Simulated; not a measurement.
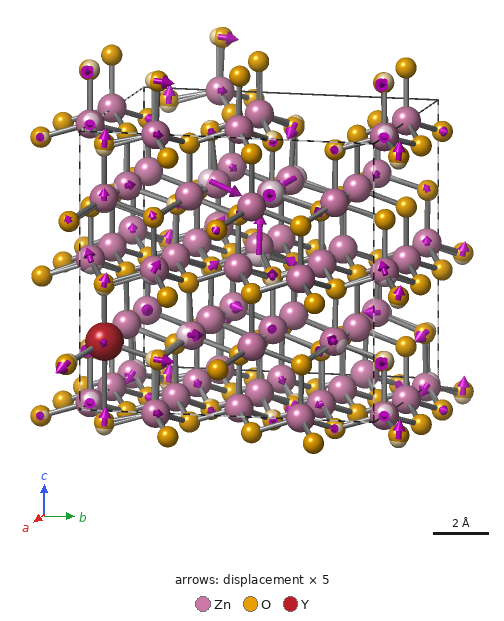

A relaxation of a defect cell of composition Zn₄₇O₄₇Y (cell charge +1). The starting structure is drawn faded, the final one solid; purple arrows show the displacements, magnified 5 times.

A ball-and-stick model of the cell of the calculation (origin shifted), seen slightly off an axis.

The atoms of the start lie slightly off their symmetric places, so part of the fall in energy undoes that.

Theory: DFT, PBEsol, PAW, plane waves. Settings: plane-wave cutoff 420 eV; k-point mesh 1 × 1 × 1; mesh shifted by (0.25, 0.25, 0.25); no spin polarisation; atoms relaxed in a fixed cell; force threshold 0.03 eV/Å; at most 80 steps.

> What happened in the run?

After 4 geometry steps the energy has fallen by 2.488 eV per cell of the calculation. Largest force component: 3 eV/Å at the start, 0.029 eV/Å at the end. A Zn atom moves most: 0.31 Å roughly along [−1 0 3]. By element the largest moves are Zn 0.31 Å, O 0.19 Å, Y 0.07 Å. The cell stays as it was. Among the contacts that change: O–Y 3.236 → 3.025 Å, O–Y 1.978 → 2.153 Å, O–Y 1.958 → 2.122 Å, O–Y 1.997 → 2.122 Å. Bond angles that change, for instance: Zn–O–Zn 106.3° → 116.5°, Zn–O–Zn 105.5° → 115.3°, O–Zn–O 112.8° → 103.2°. The run took 5.1 s on 1 × NVIDIA GB200 with 8 threads of Arm Neoverse-V2, peak memory 2 GiB.

Limits of the set-up: the cell is charged, on a uniform background, and energies carry no finite-size correction.
